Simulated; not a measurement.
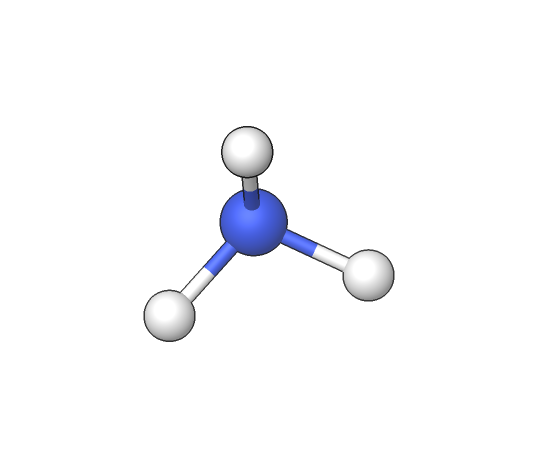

Every bond is drawn as one stick, whatever its order. Colours: hydrogen white, nitrogen blue.

The geometry was computed by an optimisation with PBE0-D4/def2-TZVP.

Give the formula.

NH₃, 4 atoms: 1 nitrogen and 3 hydrogen.

How many atoms are distinct by symmetry?

2: 3 H, 1 N.

More results for the same structure follow; atom numbers are the same in all pictures, views and colours differ.

**Shape**

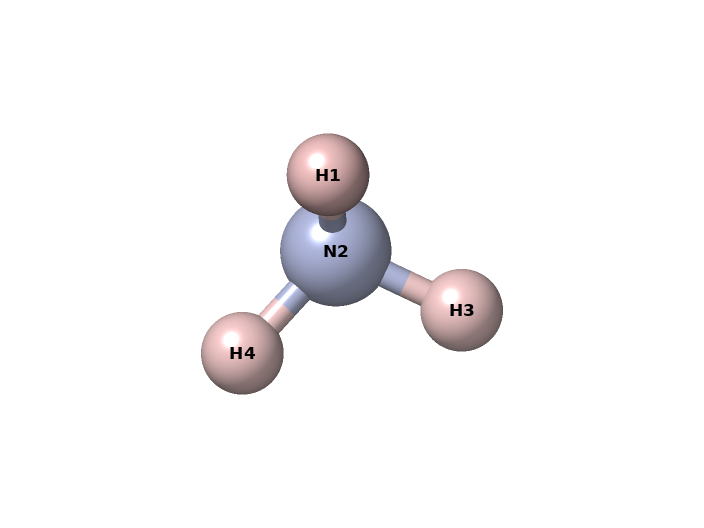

List the bonds and their lengths.

| bond | length (Å) |
| --- | --- |
| H1–N2 | 1.013 |
| N2–H3 | 1.013 |
| N2–H4 | 1.013 |

**Electronic properties**

Method: RKS PBE0-D4/def2-TZVPP.

Computed properties:

- HOMO energy (Kohn–Sham orbital): −7.58 eV
- LUMO energy (Kohn–Sham orbital): 1.03 eV
- HOMO–LUMO gap: 8.62 eV

**Vibrations**

Harmonic vibrations computed with RKS PBE0-D4/def2-TZVP at a stationary point of the same level.

List the wavenumbers.

6 modes: 1031, 1670, 1670, 3502, 3631, 3631 cm⁻¹.

**Thermal motion**

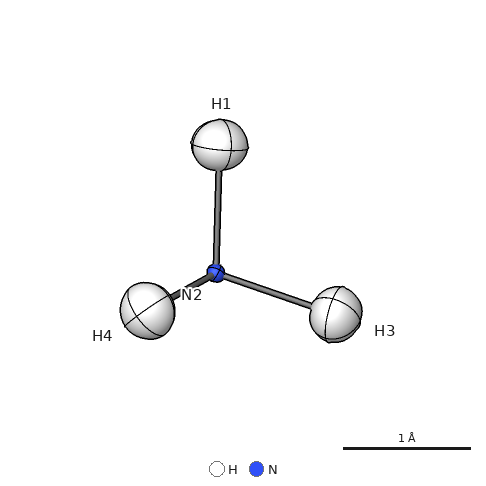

Displacement ellipsoids at the 50 % level, enlarged 2 times, from the internal vibrations of the free molecule (harmonic, no overall translation or rotation; no half-axis is drawn under 0.075 Å). Vibrations computed with RKS PBE0-D4/def2-TZVP. Temperature: 298 K.

Which atom has the largest mean-square displacement?

H1, H3, H4, with U_eq = 0.0051 Å².

List U_eq and the three principal root-mean-square amplitudes for each kind of atom.

| atom | U_eq (Å²) | rms amplitudes (Å) |
| --- | --- | --- |
| H1, H3, H4 | 0.0051 | 0.066, 0.074, 0.074 |
| N2 | 0.00011 | 0.008, 0.008, 0.014 |

Wall-clock times with 4 atoms in the input: PBE0-D4/def2-TZVPP, 0.45 s; PBE0-D4/def2-TZVP relaxation, 1.6 s; PBE0-D4/def2-TZVP vibrational analysis, 3.7 s. They ran on 8 threads of virtual AMD Turin. Launch command: `dft run in.yaml --threads 8 --pin off --events-out ev --progress --plain --max-ram 19148MiB`. This isn't a like-for-like benchmark. The hosts were shared, so the times are rough. The program was a development build.
